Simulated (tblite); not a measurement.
## Run report: BSi2NH8, geometry relaxation (part 1 of 2)

- system: BSi2NH8, SMILES BN([SiH3])[SiH3]
- method: GFN2-xTB geometry optimisation, gas phase (tblite 0.8.0)

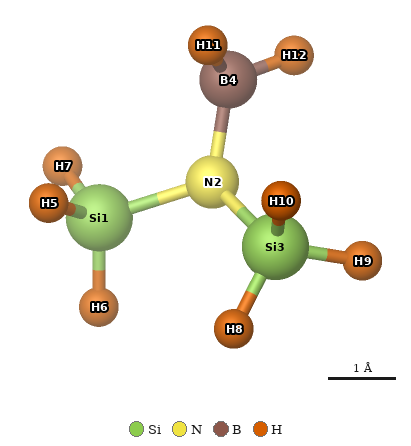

*The input geometry (ball-and-stick view, seen at a tilt; atoms are numbered from 1 in the order of the input).*

Results in brief

```tsv
quantity	value
outcome	converged
total energy	−320.2615 eV
hardware	1 CPU thread, shared host
```

Input file
```
{"job": {"kind": "relax", "xc": "GFN2-xTB", "basis": "xTB"}, "charge": 0, "multiplicity": 1}
Si     1.237772    -0.883478     1.495243
N      0.860802     0.366665     0.229162
Si     0.218132    -0.264296    -1.346951
B      1.850445     1.580806     0.134972
H      2.348925    -1.664854     1.068848
H      0.122904    -1.694368     1.691241
H      1.598352    -0.218584     2.700517
H     -0.242292    -1.589119    -1.175962
H     -0.840281     0.540945    -1.820823
H      1.250810    -0.251057    -2.337211
H      2.841085     1.355475    -0.406232
H      1.370133     2.610646    -0.103246
```

The first line tells a small driver script what to run in tblite; the rest is the geometry in Å.

Launched with:
```bash
OMP_NUM_THREADS=1 python <driver script> task.json out
```

Output
```
step      E/eV     max force
  0    -318.89342    3.655
  1    -319.30346    2.472
  2    -319.50720    1.381
  3    -319.55540    0.957
  4    -319.65388    0.461
  5    -319.66805    0.424
  6    -319.68452    0.491
  7    -319.70618    0.476
  8    -319.73411    0.433
  9    -319.75491    0.342
 10    -319.76785    0.294
 11    -319.77708    0.279
 12    -319.78614    0.328
 13    -319.80183    0.453
 14    -319.82915    0.508
 15    -319.85581    0.443
 16    -319.87742    0.406
 17    -319.90654    0.372
 18    -319.91942    0.403
 19    -319.95111    0.552
 20    -319.98117    0.546
 21    -320.00629    0.809
 22    -320.02856    0.679
 23    -320.04496    0.317
 24    -320.05636    0.286
 25    -320.06638    0.331
 26    -320.07975    0.444
 27    -320.10088    0.595
 28    -320.12337    0.695
 29    -320.14730    0.572
 30    -320.16830    0.502
 31    -320.18550    0.431
 32    -320.19538    0.327
 33    -320.20710    0.343
 34    -320.22434    0.366
 35    -320.23768    0.346
 36    -320.24556    0.165
 37    -320.24845    0.113
 38    -320.24974    0.096
 39    -320.25059    0.116
 40    -320.25113    0.085
 41    -320.25164    0.060
 42    -320.25213    0.038
 43    -320.25240    0.043
 44    -320.25260    0.036
 45    -320.25272    0.038
 46    -320.25288    0.043
 47    -320.25308    0.055
 48    -320.25326    0.045
 49    -320.25334    0.019
 50    -320.25338    0.017
 51    -320.25340    0.017
 52    -320.25343    0.020
 53    -320.25346    0.016
 54    -320.25348    0.009
 55    -320.25349    0.009
 56    -320.25350    0.010
 57    -320.25351    0.014
 58    -320.25353    0.012
 59    -320.25354    0.009
 60    -320.25355    0.013
 61    -320.25357    0.014
 62    -320.25360    0.021
 63    -320.25365    0.024
 64    -320.25371    0.022
 65    -320.25378    0.023
 66    -320.25382    0.018
 67    -320.25387    0.016
 68    -320.25391    0.019
 69    -320.25397    0.029
 70    -320.25411    0.048
 71    -320.25439    0.071
 72    -320.25486    0.093
 73    -320.25544    0.097
 74    -320.25611    0.050
 75    -320.25616    0.079
 76    -320.25650    0.045
 77    -320.25668    0.042
 78    -320.25756    0.115
 79    -320.25838    0.047
 80    -320.25895    0.026
 81    -320.25698    0.178
 82    -320.25939    0.022
 83    -320.25956    0.022
 84    -320.25975    0.031
 85    -320.25983    0.025
 86    -320.25994    0.025
 87    -320.26019    0.046
 88    -320.26050    0.053
 89    -320.26093    0.034
 90    -320.26107    0.029
 91    -320.26120    0.018
 92    -320.26124    0.026
 93    -320.26131    0.032
 94    -320.26139    0.031
 95    -320.26147    0.020
 96    -320.26151    0.016
 97    -320.26153    0.010
 98    -320.26154    0.007
```

Trajectory as extended XYZ (Å, eV, eV/Å), 26 frames, from step=0 to step=98
```
12
Properties=species:S:1:pos:R:3:forces:R:3 step=0 energy=-318.89342
Si    1.2378   -0.8835    1.4952    0.3330   2.0580  -1.7120
N     0.8608    0.3667    0.2292    1.3640   0.1350   0.0600
Si    0.2181   -0.2643   -1.3470    1.2130   1.0450   1.8000
B     1.8504    1.5808    0.1350   -2.4920  -2.2640  -1.4230
H     2.3489   -1.6649    1.0688    0.7660  -0.6110  -0.2470
H     0.1229   -1.6944    1.6912   -1.4270  -0.8740   0.1300
H     1.5984   -0.2186    2.7005    0.1790   0.5630   0.7480
H    -0.2423   -1.5891   -1.1760   -0.3160  -1.0160   0.3140
H    -0.8403    0.5409   -1.8208   -0.8810   0.8250  -0.2180
H     1.2508   -0.2511   -2.3372    0.6030  -0.0220  -0.5340
H     2.8411    1.3555   -0.4062    0.8370  -0.1480   0.4960
H     1.3701    2.6106   -0.1032   -0.1800   0.3100   0.5860
12
Properties=species:S:1:pos:R:3:forces:R:3 step=4 energy=-319.65388
Si    1.2582   -0.8361    1.4590    0.0510  -0.1270   0.0300
N     0.9124    0.3444    0.2126    0.0890  -0.0630  -0.1220
Si    0.2472   -0.2261   -1.2971   -0.1750  -0.1920  -0.3810
B     1.7455    1.4960   -0.0461   -0.0180  -0.2630   0.1560
H     2.3845   -1.6931    1.0566    0.0120  -0.0100   0.0420
H     0.0762   -1.6950    1.6737    0.1000   0.2550  -0.1540
H     1.6008   -0.1738    2.7212   -0.0280   0.1650  -0.1150
H    -0.2400   -1.6038   -1.1384    0.0730   0.1590   0.1600
H    -0.8643    0.5912   -1.8009    0.0870   0.1460   0.1990
H     1.2810   -0.2499   -2.3514   -0.0510   0.0160   0.0540
H     2.8743    1.3413   -0.3228    0.1560  -0.0490   0.1450
H     1.3411    2.5938   -0.0368   -0.2970  -0.0370  -0.0160
12
Properties=species:S:1:pos:R:3:forces:R:3 step=8 energy=-319.73411
Si    1.2861   -0.8411    1.4511    0.0860   0.2240  -0.1840
N     0.9309    0.2871    0.1604    0.1130  -0.0770  -0.0650
Si    0.2252   -0.2421   -1.3506    0.1270   0.2100   0.3570
B     1.7381    1.4517   -0.0598    0.1040   0.2090   0.2950
H     2.4021   -1.7074    1.0666    0.1120  -0.0750   0.0750
H     0.0795   -1.6315    1.6269   -0.1800  -0.0820   0.0000
H     1.5930   -0.1155    2.6890    0.0130   0.0770  -0.1300
H    -0.2294   -1.5861   -1.0826   -0.1810  -0.2940  -0.0010
H    -0.8546    0.6521   -1.7437   -0.0870   0.1330  -0.0210
H     1.2816   -0.2471   -2.3553    0.0490  -0.0380  -0.2950
H     2.9030    1.3279   -0.2472   -0.1950   0.0830   0.1430
H     1.2613    2.5409   -0.0252    0.0400  -0.3680  -0.1740
12
Properties=species:S:1:pos:R:3:forces:R:3 step=12 energy=-319.78614
Si    1.3094   -0.8367    1.4290   -0.0500  -0.2150   0.1000
N     0.9714    0.2540    0.1246    0.0510  -0.0130   0.0910
Si    0.2184   -0.2418   -1.3568   -0.0230  -0.0880  -0.0940
B     1.7491    1.4394   -0.0115    0.0010  -0.0840  -0.1130
H     2.4287   -1.7252    1.0908    0.0300  -0.0160   0.0900
H     0.0668   -1.5950    1.5952    0.0450  -0.0240   0.0240
H     1.5916   -0.0633    2.6419    0.0410   0.0320  -0.0650
H    -0.2493   -1.6008   -1.0552   -0.0590   0.1500  -0.1540
H    -0.8515    0.7054   -1.7062    0.0930  -0.0900   0.0110
H     1.2710   -0.2527   -2.3985   -0.2530  -0.0470  -0.0130
H     2.9029    1.3377   -0.1710    0.1940   0.1400   0.2240
H     1.2081    2.4679   -0.0528   -0.0710   0.2550  -0.1030
12
Properties=species:S:1:pos:R:3:forces:R:3 step=16 energy=-319.87742
Si    1.3414   -0.9033    1.4294    0.0630   0.3630  -0.1640
N     1.0850    0.1927    0.0947   -0.0780  -0.1600  -0.3650
Si    0.2123   -0.2496   -1.3518    0.0060   0.0010  -0.1630
B     1.7768    1.4352    0.0040   -0.2250  -0.1700   0.0850
H     2.5017   -1.7748    1.1854   -0.1520  -0.0620   0.0660
H     0.0388   -1.5687    1.5604    0.2210  -0.0950   0.0910
H     1.6118    0.0416    2.5169    0.0110  -0.2080   0.1930
H    -0.3378   -1.5902   -1.0911    0.0370   0.2100  -0.0460
H    -0.8135    0.7625   -1.6439    0.0330  -0.0990   0.0720
H     1.1382   -0.2920   -2.5181   -0.1660  -0.0430   0.2510
H     2.9431    1.4414    0.1073    0.0150   0.1950   0.1920
H     1.1187    2.3940   -0.1638    0.2350   0.0660  -0.2130
12
Properties=species:S:1:pos:R:3:forces:R:3 step=20 energy=-319.98117
Si    1.3688   -0.8749    1.3934    0.0010  -0.2210   0.3300
N     1.1421    0.1524    0.0107    0.3170   0.3920   0.2100
Si    0.1920   -0.2557   -1.3793   -0.1920   0.0320  -0.1380
B     1.7749    1.4286    0.0430    0.1490   0.1410  -0.3640
H     2.4894   -1.8137    1.2570   -0.0240   0.0150  -0.1020
H     0.0979   -1.5949    1.5801    0.1550   0.0640  -0.0220
H     1.6307    0.0323    2.5182   -0.0330  -0.1080   0.0290
H    -0.3983   -1.5551   -1.1378   -0.1310  -0.2380   0.1220
H    -0.8072    0.7711   -1.6069   -0.2230   0.1770   0.0050
H     1.0409   -0.3322   -2.5561    0.2570  -0.0170  -0.2170
H     2.9249    1.5555    0.3101   -0.3830  -0.1260   0.2280
H     1.1606    2.3753   -0.3028    0.1050  -0.1110  -0.0800
12
Properties=species:S:1:pos:R:3:forces:R:3 step=24 energy=-320.05636
Si    1.3987   -0.8728    1.3915    0.0420   0.0140  -0.0670
N     1.2158    0.1463   -0.0322   -0.1610  -0.0320   0.0770
Si    0.1694   -0.2519   -1.3978    0.0860  -0.0020   0.0790
B     1.7998    1.4397    0.0114    0.0720  -0.0130   0.0470
H     2.4862   -1.8468    1.2983    0.1120   0.0160  -0.1720
H     0.1506   -1.6090    1.5893   -0.0790   0.0520  -0.0640
H     1.6427    0.0205    2.5245   -0.0180  -0.0180   0.0320
H    -0.4630   -1.5536   -1.1552    0.0520   0.0980   0.1150
H    -0.8323    0.8057   -1.5736    0.0360  -0.0600   0.0390
H     0.9935   -0.3657   -2.6140    0.0190   0.0510   0.1110
H     2.8513    1.6294    0.5177   -0.2480  -0.1320   0.0520
H     1.2040    2.3470   -0.4303    0.0880   0.0260  -0.2490
12
Properties=species:S:1:pos:R:3:forces:R:3 step=28 energy=-320.12337
Si    1.4299   -0.8651    1.3865   -0.0620  -0.1190   0.0070
N     1.2026    0.1637   -0.0283    0.0090   0.1690   0.0150
Si    0.1662   -0.2440   -1.3922   -0.1140   0.0130   0.0360
B     1.8084    1.4439   -0.0381   -0.3800   0.2750   0.2100
H     2.5060   -1.8540    1.2331    0.0580   0.1650  -0.1430
H     0.1878   -1.6091    1.5829   -0.1320   0.0050  -0.0770
H     1.6422   -0.0391    2.5818    0.0490   0.0010  -0.1510
H    -0.4846   -1.5221   -1.1133    0.0340  -0.0500   0.0730
H    -0.8597    0.7987   -1.5452    0.1190  -0.0660  -0.0070
H     1.0013   -0.3680   -2.5963   -0.0140   0.0420   0.0740
H     2.7025    1.6264    0.6997    0.0370   0.1320  -0.0900
H     1.3143    2.3576   -0.6411    0.3970  -0.5680   0.0530
12
Properties=species:S:1:pos:R:3:forces:R:3 step=32 energy=-320.19538
Si    1.4293   -0.8840    1.3748   -0.0830   0.0310  -0.0190
N     1.1768    0.1982    0.0024   -0.1720  -0.1880   0.0840
Si    0.1629   -0.2451   -1.3687    0.0730  -0.0360   0.0440
B     1.7623    1.4767    0.0154    0.2630  -0.1300  -0.1450
H     2.5423   -1.8214    1.1577   -0.0690   0.1280  -0.0970
H     0.1680   -1.6027    1.5573   -0.0180  -0.0690  -0.0470
H     1.6502   -0.0663    2.5698    0.0620  -0.0180  -0.0520
H    -0.4886   -1.5175   -1.0716    0.0470  -0.0790   0.0480
H    -0.8531    0.7826   -1.5361   -0.1100   0.1410  -0.0380
H     1.0003   -0.3559   -2.5703    0.0050  -0.0130   0.0770
H     2.6375    1.6450    0.7800   -0.1090   0.2990  -0.0010
H     1.4289    2.2791   -0.7811    0.1100  -0.0660   0.1460
12
Properties=species:S:1:pos:R:3:forces:R:3 step=36 energy=-320.24556
Si    1.4026   -0.8867    1.3733   -0.0120   0.0070   0.0260
N     1.1224    0.2220    0.0416    0.0810   0.1040  -0.0950
Si    0.1443   -0.2457   -1.3458   -0.1450   0.0790  -0.0120
B     1.7813    1.4662    0.0048    0.0990   0.0530   0.0070
H     2.5339   -1.7574    1.0558    0.0410  -0.0600  -0.0640
H     0.1681   -1.6431    1.5426   -0.0890  -0.0940   0.0020
H     1.6780   -0.1288    2.5856    0.0170   0.0850   0.0650
H    -0.4806   -1.5364   -1.0321    0.0640   0.0770  -0.0170
H    -0.8860    0.7864   -1.5485    0.1000  -0.1070   0.0200
H     1.0171   -0.3544   -2.5210   -0.0320  -0.0280   0.0450
H     2.5370    1.7533    0.8596   -0.0970  -0.0120  -0.0290
H     1.5987    2.2135   -0.8864   -0.0270  -0.1030   0.0510
12
Properties=species:S:1:pos:R:3:forces:R:3 step=40 energy=-320.25113
Si    1.3983   -0.8868    1.3734    0.0110  -0.0110  -0.0070
N     1.1296    0.2288    0.0382    0.0160  -0.0660   0.0260
Si    0.1374   -0.2397   -1.3418    0.0660   0.0170   0.0500
B     1.7933    1.4691    0.0045   -0.0330  -0.0420   0.0200
H     2.5358   -1.7560    1.0374   -0.0690   0.0130  -0.0070
H     0.1611   -1.6569    1.5388    0.0530   0.0160  -0.0080
H     1.6832   -0.1243    2.5885   -0.0230   0.0010  -0.0360
H    -0.4757   -1.5310   -1.0286    0.0120   0.0140   0.0120
H    -0.8856    0.7840   -1.5463   -0.0280   0.0230   0.0060
H     1.0094   -0.3597   -2.5125   -0.0030  -0.0170  -0.0180
H     2.5138    1.7709    0.8783   -0.0120   0.0090   0.0070
H     1.6161    2.1905   -0.9004    0.0080   0.0430  -0.0440
12
Properties=species:S:1:pos:R:3:forces:R:3 step=44 energy=-320.25260
Si    1.3994   -0.8874    1.3736    0.0030  -0.0070   0.0050
N     1.1368    0.2250    0.0387   -0.0080   0.0170   0.0000
Si    0.1408   -0.2354   -1.3373   -0.0150  -0.0070  -0.0230
B     1.7932    1.4684    0.0046   -0.0070   0.0080  -0.0010
H     2.5281   -1.7562    1.0279    0.0100  -0.0340  -0.0070
H     0.1674   -1.6599    1.5363   -0.0080  -0.0080   0.0060
H     1.6816   -0.1236    2.5858   -0.0080   0.0140  -0.0030
H    -0.4729   -1.5258   -1.0235    0.0020   0.0030   0.0170
H    -0.8887    0.7862   -1.5422    0.0230  -0.0080   0.0190
H     1.0060   -0.3645   -2.5118    0.0030  -0.0010  -0.0170
H     2.4968    1.7794    0.8895   -0.0090   0.0170  -0.0110
H     1.6285    2.1826   -0.9121    0.0150   0.0050   0.0150
```

Hardware: one thread of Intel Xeon 6975P-C. The machine was shared with other jobs.
